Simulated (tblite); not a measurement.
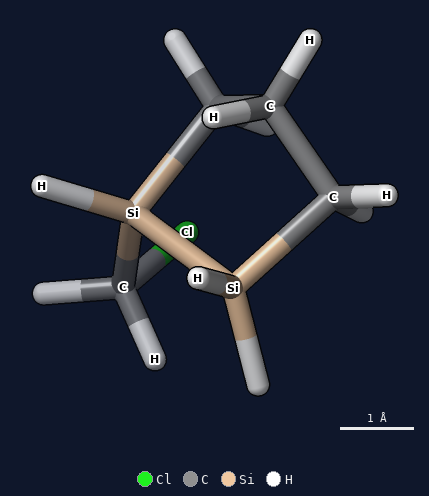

*The starting structure (stick view, seen at a tilt).*

# Geometry relaxation of C4H11ClSi2 (part 1 of 4)

- system: C4H11ClSi2
- method: GFN2-xTB geometry optimisation, gas phase (tblite 0.8.0)

## The input
```
{"job": {"kind": "relax", "xc": "GFN2-xTB", "basis": "xTB"}, "charge": 0, "multiplicity": 1}
Cl     2.336400    -2.125700    -0.132700
C      2.437200    -0.364000    -0.334000
Si     0.998400     0.450500     0.474000
C     -0.258700    -0.777400     1.143800
C     -1.568200    -0.123000     0.782600
C     -1.682500    -0.147600    -0.743600
Si    -0.431900     1.224900    -1.113000
H      3.362100     0.044400     0.149200
H      2.414400    -0.127400    -1.415200
H      1.324200     1.487300     1.438200
H     -0.127000    -0.901000     2.233200
H     -0.124000    -1.722700     0.582100
H     -1.446700     0.961500     1.047400
H     -2.435800    -0.536300     1.283300
H     -1.263800    -1.082600    -1.111900
H     -2.683600     0.095200    -1.098000
H      0.125200     1.135000    -2.441500
H     -0.984400     2.515200    -0.755500
```

The first line tells a small driver script what to run in tblite; the rest is the geometry in Å.

Hardware: 1 CPU thread, shared host.

Launch command:
```bash
OMP_NUM_THREADS=1 python <driver script> task.json out
```

## What the program printed
```
step      E/eV     max force
  0    -601.90455    1.638
  1    -602.04309    0.933
  2    -602.16866    0.881
  3    -602.29566    1.132
  4    -602.39021    0.600
  5    -602.42524    0.488
  6    -602.45865    0.645
  7    -602.49867    0.906
  8    -602.54233    0.744
  9    -602.57959    0.573
 10    -602.61041    0.414
 11    -602.63401    0.553
 12    -602.65075    0.497
 13    -602.66281    0.248
 14    -602.67113    0.217
 15    -602.67884    0.291
 16    -602.68825    0.391
 17    -602.69849    0.337
 18    -602.70709    0.222
 19    -602.71334    0.199
 20    -602.71838    0.214
 21    -602.72259    0.181
 22    -602.72587    0.139
 23    -602.72841    0.111
 24    -602.73056    0.121
 25    -602.73248    0.121
 26    -602.73419    0.099
 27    -602.73579    0.096
 28    -602.73737    0.089
 29    -602.73873    0.080
 30    -602.73971    0.073
 31    -602.74050    0.077
 32    -602.74138    0.071
 33    -602.74241    0.084
 34    -602.74332    0.085
 35    -602.74395    0.064
 36    -602.74441    0.047
 37    -602.74481    0.048
 38    -602.74515    0.046
 39    -602.74537    0.033
 40    -602.74553    0.030
 41    -602.74572    0.038
 42    -602.74595    0.035
 43    -602.74619    0.040
 44    -602.74643    0.038
 45    -602.74666    0.038
 46    -602.74695    0.045
 47    -602.74734    0.047
 48    -602.74781    0.054
 49    -602.74828    0.047
 50    -602.74867    0.042
 51    -602.74899    0.047
 52    -602.74933    0.047
 53    -602.74978    0.051
 54    -602.75036    0.061
 55    -602.75096    0.050
 56    -602.75141    0.043
 57    -602.75169    0.035
 58    -602.75189    0.046
 59    -602.75211    0.047
 60    -602.75241    0.043
 61    -602.75274    0.038
 62    -602.75304    0.037
 63    -602.75330    0.039
 64    -602.75359    0.042
 65    -602.75398    0.050
 66    -602.75447    0.053
 67    -602.75504    0.057
 68    -602.75565    0.066
 69    -602.75631    0.065
 70    -602.75694    0.051
 71    -602.75739    0.037
 72    -602.75767    0.034
 73    -602.75790    0.033
 74    -602.75817    0.035
 75    -602.75849    0.047
 76    -602.75880    0.045
 77    -602.75913    0.046
 78    -602.75946    0.051
 79    -602.75975    0.042
 80    -602.76011    0.050
 81    -602.76041    0.046
 82    -602.76064    0.040
 83    -602.76090    0.051
 84    -602.76127    0.055
 85    -602.76182    0.083
 86    -602.76248    0.083
 87    -602.76313    0.054
 88    -602.76370    0.057
 89    -602.76432    0.089
 90    -602.76506    0.176
 91    -602.76663    0.138
 92    -602.77199    0.123
 93    -602.77425    0.172
 94    -602.77419    0.221
 95    -602.77697    0.120
 96    -602.77846    0.101
 97    -602.78074    0.109
 98    -602.78336    0.116
 99    -602.78508    0.102
100    -602.78610    0.132
101    -602.78809    0.101
102    -602.79035    0.087
103    -602.79395    0.137
104    -602.79594    0.149
105    -602.79797    0.125
106    -602.80102    0.127
107    -602.80328    0.113
108    -602.80453    0.125
109    -602.80595    0.087
110    -602.80682    0.079
111    -602.80781    0.069
112    -602.80856    0.087
113    -602.81010    0.086
114    -602.81110    0.089
115    -602.81214    0.078
116    -602.81302    0.073
117    -602.81412    0.088
118    -602.81578    0.127
119    -602.81837    0.188
120    -602.82184    0.158
121    -602.82487    0.171
122    -602.82790    0.120
123    -602.82911    0.089
124    -602.83058    0.077
125    -602.83198    0.088
126    -602.83362    0.110
127    -602.83483    0.095
128    -602.83572    0.105
129    -602.83662    0.102
130    -602.83759    0.101
131    -602.83838    0.084
132    -602.83875    0.047
133    -602.83909    0.037
134    -602.83926    0.031
135    -602.83937    0.024
136    -602.83947    0.020
137    -602.83957    0.027
138    -602.83964    0.033
139    -602.83971    0.037
140    -602.83977    0.033
141    -602.83984    0.028
142    -602.83992    0.019
143    -602.83998    0.016
144    -602.84002    0.016
145    -602.84005    0.017
146    -602.84008    0.015
147    -602.84010    0.017
148    -602.84013    0.019
149    -602.84015    0.019
150    -602.84018    0.016
151    -602.84021    0.012
152    -602.84024    0.015
153    -602.84028    0.015
154    -602.84033    0.014
155    -602.84037    0.015
156    -602.84041    0.014
157    -602.84044    0.016
158    -602.84048    0.014
159    -602.84051    0.014
160    -602.84054    0.014
161    -602.84057    0.011
162    -602.84059    0.011
163    -602.84061    0.010
```

## Trajectory as extended XYZ (Å, eV, eV/Å), 45 of the 164 frames kept, from step=0 to step=163
```
18
Properties=species:S:1:pos:R:3:forces:R:3 step=0 energy=-601.90455
Cl    2.3364   -2.1257   -0.1327    0.4390  -0.0150  -0.1270
C     2.4372   -0.3640   -0.3340    1.5810   0.2290  -0.3630
Si    0.9984    0.4505    0.4740   -0.8560   0.9420   0.3570
C    -0.2587   -0.7774    1.1438    0.4820  -0.3350   0.4590
C    -1.5682   -0.1230    0.7826   -0.1610   0.7110  -0.0930
C    -1.6825   -0.1476   -0.7436    0.2700   0.6540   0.2250
Si   -0.4319    1.2249   -1.1130    0.3000   0.1970  -0.5970
H     3.3621    0.0444    0.1492   -0.4830  -0.7620  -0.7520
H     2.4144   -0.1274   -1.4152    0.4550  -0.3350   0.5970
H     1.3242    1.4873    1.4382    0.3430   0.0280   0.3890
H    -0.1270   -0.9010    2.2332   -0.2820  -0.3590  -0.5120
H    -0.1240   -1.7227    0.5821   -0.3040   0.1900   0.8050
H    -1.4467    0.9615    1.0474   -0.7880  -0.8200   0.4730
H    -2.4358   -0.5363    1.2833   -0.1020  -0.1680   0.1190
H    -1.2638   -1.0826   -1.1119   -0.7190  -0.0890  -0.2260
H    -2.6836    0.0952   -1.0980    0.0840  -0.5100   0.0060
H     0.1252    1.1350   -2.4415   -0.0390   0.1720  -0.5670
H    -0.9844    2.5152   -0.7555   -0.2210   0.2710  -0.1910
18
Properties=species:S:1:pos:R:3:forces:R:3 step=4 energy=-602.39021
Cl    2.4075   -2.1207   -0.1518    0.0950  -0.1000   0.0270
C     2.4805   -0.3543   -0.3331   -0.4150  -0.0240   0.2380
Si    0.9769    0.5298    0.4832    0.5420  -0.2270  -0.1220
C    -0.2439   -0.7570    1.1636   -0.2140   0.1900  -0.0190
C    -1.5802   -0.1178    0.7894   -0.0690  -0.1460   0.0900
C    -1.6579   -0.0907   -0.7363   -0.2660  -0.2720  -0.1030
Si   -0.4032    1.2718   -1.1924   -0.1430  -0.0260   0.1070
H     3.4057   -0.0268    0.0898    0.5450   0.0940   0.2030
H     2.4908   -0.1631   -1.3924    0.1070   0.0470  -0.3430
H     1.3811    1.4982    1.5088    0.1590  -0.1080   0.1110
H    -0.1635   -0.9575    2.2213   -0.0240   0.1520   0.3860
H    -0.1621   -1.7256    0.6805    0.0630  -0.0960  -0.1360
H    -1.5610    0.9094    1.1397   -0.2000   0.3010   0.2600
H    -2.4408   -0.5675    1.2852   -0.0080  -0.4290  -0.2130
H    -1.3699   -1.0711   -1.1315    0.1290   0.1210   0.0550
H    -2.6746    0.0361   -1.0942   -0.1730   0.3530   0.0540
H     0.1203    1.1642   -2.5441   -0.1100   0.1490  -0.2620
H    -1.0143    2.5489   -0.7974   -0.0200   0.0220  -0.3330
18
Properties=species:S:1:pos:R:3:forces:R:3 step=7 energy=-602.49867
Cl    2.4414   -2.1304   -0.1538   -0.0090  -0.0030   0.0490
C     2.4908   -0.3537   -0.3234    0.8540  -0.0650  -0.2940
Si    1.0126    0.5334    0.4802   -0.3590  -0.0420   0.1430
C    -0.2543   -0.7388    1.1767    0.1470  -0.1320   0.1600
C    -1.5968   -0.1203    0.8002   -0.1040   0.1710  -0.0040
C    -1.6779   -0.0885   -0.7363   -0.0180   0.2470   0.1660
Si   -0.4077    1.2753   -1.2088    0.0380  -0.2210   0.0070
H     3.4618   -0.0452    0.0867   -0.3170  -0.0500  -0.0610
H     2.5269   -0.1717   -1.4056   -0.0090  -0.0100   0.2890
H     1.4207    1.4837    1.5422    0.1020  -0.2320  -0.1080
H    -0.1796   -0.9501    2.2515   -0.0250   0.3230  -0.1690
H    -0.1673   -1.7262    0.7001    0.0370   0.2940   0.0090
H    -1.6257    0.9131    1.1956   -0.1350  -0.3190  -0.1130
H    -2.4435   -0.6338    1.2588    0.0210  -0.2670  -0.1350
H    -1.3870   -1.0603   -1.1337    0.0850  -0.0310   0.0320
H    -2.6958    0.0625   -1.0863   -0.0810   0.2610   0.0630
H     0.0994    1.1940   -2.6005   -0.2520   0.1070   0.2360
H    -1.0267    2.5633   -0.8552    0.0270  -0.0300  -0.2690
18
Properties=species:S:1:pos:R:3:forces:R:3 step=11 energy=-602.63401
Cl    2.4908   -2.1438   -0.1473    0.0340   0.0030   0.0090
C     2.5776   -0.3682   -0.3304   -0.5100   0.0130   0.2140
Si    1.0322    0.5119    0.4810    0.1280   0.0020  -0.2060
C    -0.2632   -0.7073    1.2038   -0.0920   0.1750  -0.1740
C    -1.6334   -0.1337    0.8142    0.0770  -0.2520  -0.0980
C    -1.7094   -0.0537   -0.7159    0.0970   0.0000  -0.0450
Si   -0.4085    1.2552   -1.2206    0.0760   0.1690   0.1670
H     3.5250   -0.0641    0.0896    0.1180   0.0890   0.0970
H     2.5851   -0.1805   -1.3986    0.1070   0.0120  -0.0830
H     1.4983    1.4127    1.5625    0.0420  -0.1270  -0.1560
H    -0.2032   -0.8745    2.2779    0.0480   0.1160   0.0110
H    -0.1643   -1.6821    0.7268    0.0490  -0.0850   0.0640
H    -1.7467    0.8639    1.2542   -0.1280  -0.1410  -0.0230
H    -2.4360   -0.7731    1.1938    0.0340   0.0330   0.0410
H    -1.4098   -1.0292   -1.1208   -0.2510   0.1440   0.0180
H    -2.7280    0.1514   -1.0571    0.1760   0.0020   0.0730
H     0.0177    1.2514   -2.6309   -0.0730  -0.1290   0.1070
H    -1.0328    2.5701   -0.9940    0.0680  -0.0200  -0.0170
18
Properties=species:S:1:pos:R:3:forces:R:3 step=15 energy=-602.67884
Cl    2.5119   -2.1481   -0.1411   -0.0140   0.0100   0.0290
C     2.5736   -0.3699   -0.3169    0.2500  -0.0530  -0.1400
Si    1.0434    0.5080    0.4553   -0.1090   0.0190   0.0650
C    -0.2655   -0.6854    1.1957    0.0980  -0.1160   0.0480
C    -1.6435   -0.1615    0.8075   -0.0270   0.0780   0.0380
C    -1.7061   -0.0329   -0.7107   -0.0490  -0.0010   0.0020
Si   -0.3962    1.2706   -1.2009   -0.0660   0.0190  -0.0930
H     3.5337   -0.0612    0.1023   -0.2220   0.0100   0.0660
H     2.6210   -0.1846   -1.3912   -0.0050  -0.0250   0.0600
H     1.5374    1.3657    1.5414    0.0800   0.0710   0.0010
H    -0.2015   -0.8177    2.2773    0.0750   0.0760  -0.0550
H    -0.1517   -1.6759    0.7509    0.0540  -0.0540   0.0760
H    -1.8140    0.8150    1.2692   -0.0200   0.0170   0.0360
H    -2.4278   -0.8270    1.1746    0.0050  -0.1030  -0.0200
H    -1.4553   -1.0067   -1.1251   -0.0090  -0.0890  -0.1870
H    -2.7172    0.1938   -1.0364   -0.0720   0.1230  -0.0420
H    -0.0256    1.2445   -2.6206    0.0400  -0.1590  -0.0120
H    -1.0252    2.5796   -1.0431   -0.0070   0.1760   0.1270
18
Properties=species:S:1:pos:R:3:forces:R:3 step=19 energy=-602.71334
Cl    2.5218   -2.1516   -0.1279    0.0070  -0.0310   0.0050
C     2.5780   -0.3806   -0.3218   -0.1170   0.0410   0.0490
Si    1.0413    0.5079    0.4368   -0.0250   0.0340   0.0080
C    -0.2548   -0.6865    1.1887   -0.0660   0.0700   0.0210
C    -1.6507   -0.1831    0.8048    0.0350  -0.0900  -0.0680
C    -1.7157   -0.0258   -0.7154   -0.0750   0.0580  -0.0190
Si   -0.4086    1.2949   -1.1958   -0.1080  -0.0630  -0.0510
H     3.4980   -0.0456    0.1425    0.0980  -0.0090   0.0500
H     2.6496   -0.1921   -1.3882    0.0400  -0.0300  -0.0850
H     1.5844    1.3500    1.5160    0.0060   0.0610  -0.0090
H    -0.1734   -0.7552    2.2713    0.0240  -0.0530   0.0670
H    -0.1242   -1.6953    0.7884   -0.0150   0.0610   0.0720
H    -1.8620    0.7820    1.2846    0.1080  -0.1340  -0.0380
H    -2.4155   -0.8844    1.1578    0.0710  -0.0070  -0.0650
H    -1.5007   -0.9977   -1.1754   -0.0140   0.1980   0.0200
H    -2.7192    0.2556   -1.0295   -0.0690  -0.0070   0.0140
H    -0.0433    1.1851   -2.6127    0.0240  -0.0250  -0.0180
H    -1.0137    2.6286   -1.0359    0.0780  -0.0750   0.0460
18
Properties=species:S:1:pos:R:3:forces:R:3 step=22 energy=-602.72587
Cl    2.5329   -2.1561   -0.1221   -0.0220   0.0470   0.0020
C     2.5815   -0.3810   -0.3212   -0.0470   0.0370   0.0350
Si    1.0357    0.5155    0.4322    0.1090   0.0160  -0.0850
C    -0.2555   -0.6772    1.1942    0.0550   0.0080   0.0010
C    -1.6536   -0.2011    0.7974   -0.0110  -0.0080   0.0160
C    -1.7325   -0.0087   -0.7167   -0.0470   0.0230  -0.0010
Si   -0.4249    1.2963   -1.2062    0.0940  -0.0010   0.0520
H     3.4983   -0.0468    0.1609   -0.0240  -0.0330  -0.0430
H     2.6733   -0.2019   -1.3923    0.0050  -0.0150   0.0800
H     1.6117    1.3480    1.5087   -0.0670   0.0320  -0.0610
H    -0.1636   -0.7333    2.2779   -0.0610   0.0010   0.0450
H    -0.1159   -1.6914    0.8193    0.0400  -0.0220  -0.0200
H    -1.8806    0.7454    1.2948    0.0310   0.0300   0.0300
H    -2.4015   -0.9227    1.1364   -0.0130  -0.0560  -0.0460
H    -1.5258   -0.9671   -1.1956    0.0030   0.0210  -0.0570
H    -2.7346    0.2844   -1.0219   -0.1060  -0.0150   0.0620
H    -0.0535    1.1634   -2.6188    0.0080  -0.0030  -0.0280
H    -1.0002    2.6405   -1.0386    0.0540  -0.0600   0.0180
18
Properties=species:S:1:pos:R:3:forces:R:3 step=26 energy=-602.73419
Cl    2.5295   -2.1512   -0.1162   -0.0400  -0.0430   0.0230
C     2.5784   -0.3796   -0.3161    0.0520  -0.0400  -0.0030
Si    1.0408    0.5201    0.4197   -0.0650  -0.0420   0.0620
C    -0.2467   -0.6732    1.1960   -0.0320  -0.0220  -0.0240
C    -1.6523   -0.2130    0.7936    0.0190   0.0150  -0.0100
C    -1.7494    0.0048   -0.7183    0.0430  -0.0090   0.0050
Si   -0.4209    1.2926   -1.2063   -0.0240  -0.0190  -0.0440
H     3.4919   -0.0498    0.1683    0.0600   0.0140   0.0200
H     2.6845   -0.2083   -1.3837   -0.0110   0.0290  -0.0390
H     1.6113    1.3593    1.4888   -0.0410   0.0720  -0.0180
H    -0.1674   -0.7188    2.2839   -0.0260   0.0160  -0.0580
H    -0.0994   -1.6916    0.8330    0.0500   0.0030  -0.0160
H    -1.8801    0.7276    1.3028   -0.0410  -0.0180   0.0320
H    -2.3930   -0.9515    1.1159    0.0280   0.0160   0.0030
H    -1.5407   -0.9423   -1.2204   -0.0550   0.0000  -0.0100
H    -2.7613    0.2979   -1.0030    0.0520  -0.0130   0.0720
H    -0.0557    1.1455   -2.6209   -0.0010   0.0180  -0.0010
H    -0.9782    2.6378   -1.0287    0.0330   0.0230   0.0040
18
Properties=species:S:1:pos:R:3:forces:R:3 step=30 energy=-602.73971
Cl    2.5202   -2.1556   -0.1068    0.0010   0.0050   0.0000
C     2.5860   -0.3838   -0.3115   -0.0140   0.0230   0.0150
Si    1.0387    0.5166    0.4178    0.0560   0.0240  -0.0390
C    -0.2446   -0.6739    1.1923    0.0170   0.0020   0.0100
C    -1.6498   -0.2213    0.7898   -0.0070  -0.0350   0.0010
C    -1.7544    0.0137   -0.7176   -0.0190  -0.0210   0.0050
Si   -0.4194    1.2888   -1.2131   -0.0090   0.0100   0.0160
H     3.4995   -0.0524    0.1760    0.0070  -0.0330  -0.0010
H     2.6928   -0.2086   -1.3804   -0.0040  -0.0130   0.0240
H     1.6018    1.3834    1.4689   -0.0370   0.0450  -0.0080
H    -0.1772   -0.7041    2.2790    0.0270  -0.0280   0.0330
H    -0.0766   -1.6926    0.8402   -0.0240  -0.0060  -0.0190
H    -1.8930    0.7075    1.3173    0.0020  -0.0460  -0.0330
H    -2.3812   -0.9732    1.1003   -0.0040   0.0000   0.0140
H    -1.5670   -0.9255   -1.2417   -0.0150  -0.0380   0.0380
H    -2.7716    0.3088   -0.9720    0.0090   0.0700  -0.0170
H    -0.0592    1.1370   -2.6265   -0.0030   0.0180  -0.0250
H    -0.9536    2.6415   -1.0237    0.0190   0.0230  -0.0140
```

Time and hardware: the GFN2-xTB geometry optimisation behind this (18 atoms in its input) took 1.2 s (wall time) on one thread of Arm Neoverse V2, with a peak memory of 0.18 GiB. The machine was shared with other jobs, which can slow a run.
